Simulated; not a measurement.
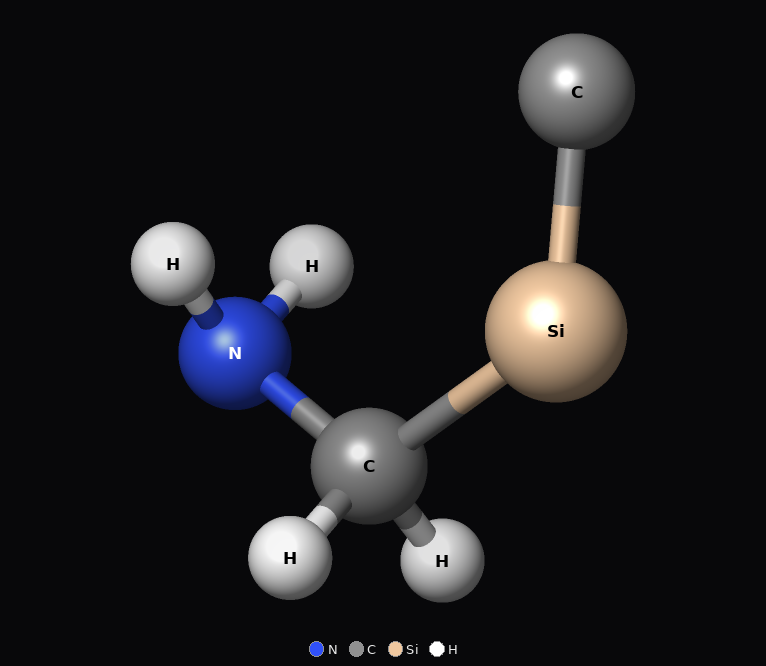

State: charge −1, singlet. The computed structure is the end point of a PBE0-D4/def2-TZVPD optimisation. No frequency run is at hand to confirm it as a minimum. Level of theory: RHF-CCSD(T), frozen core/def2-TZVPPD.

> Estimate the T1 diagnostic.

0.053.

The CCSD(T)/def2-TZVPPD run behind this (8 atoms in its input) took 1.7 min on 2 threads of AMD EPYC 7B13. The host was shared, and the program was a development build.
